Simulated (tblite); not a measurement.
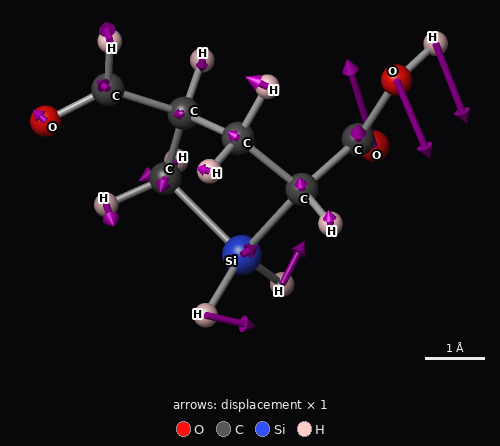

This is a relaxation of C₆H₁₀O₃Si. The starting structure is drawn; purple arrows show the displacements, at their true length. The two geometries are superimposed by the best rigid fit.

Style: ball-and-stick. Shown from a free direction.

The calculation used GFN2-xTB geometry optimisation, gas phase in tblite 0.8.0. 

Describe the change and its energy.

Answer. The energy falls by 22.8 kcal/mol in 147 geometry steps. An O atom moves most after the best rigid fit: 1.88 Å. Largest moves by element: O 1.88 Å, H 1.56 Å, C 0.37 Å, Si 0.36 Å. Among the contacts that change: C–Si 1.851 → 1.933 Å, C–O 1.410 → 1.347 Å, C–C 1.480 → 1.539 Å, C–O 1.259 → 1.205 Å. Among the angles between lasting bonds that change: C–O–H 120.8° → 110.0°, Si–C–H 105.8° → 114.2°, C–C–H 115.2° → 107.2°. Among other motions, torsion angles change about C–C by about 100°, C–C by about 30°, C–Si by about 30°.

Run time: the GFN2-xTB geometry optimisation behind this (20 atoms in its input) took 2.2 s on one thread of Arm Neoverse N1, with a peak memory of 0.18 GiB. The host was shared, so the time is rough.
